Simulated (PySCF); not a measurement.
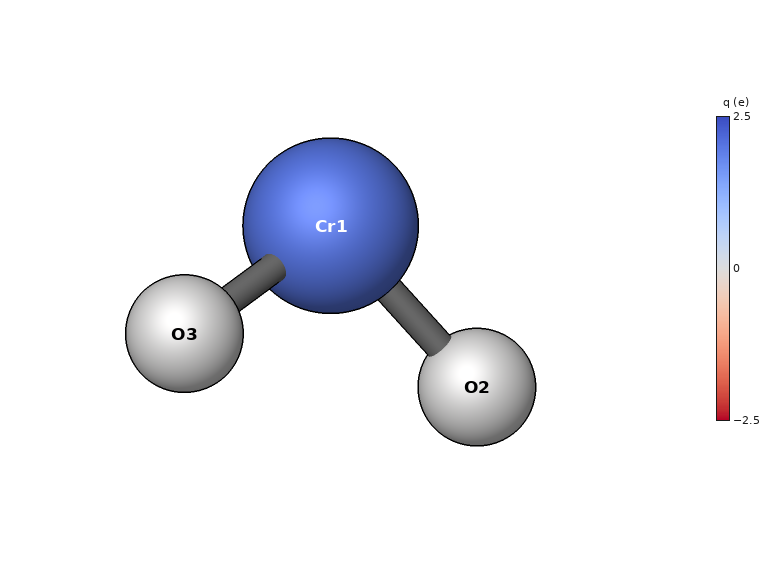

Atoms are coloured by their atomic polar tensor charges. Charge +2, singlet. The geometry was computed by an optimisation with PBE0/def2-TZVP. Properties computed with RKS-based PBE0, Cr def2-TZVP, O def2-TZVP; non-relativistic; density fitting (PySCF 2.14.0).

Give the atomic polar tensor charges atom by atom.

| atom | value (e) |
| --- | --- |
| Cr1 | 2.01 |
| O2 | 0.00 |
| O3 | 0.00 |

The search tried a few shapes and spins; others may lie lower.

Time and hardware: the PySCF run behind this (3 atoms in its input) took 23 s on 4 threads (processor not recorded).
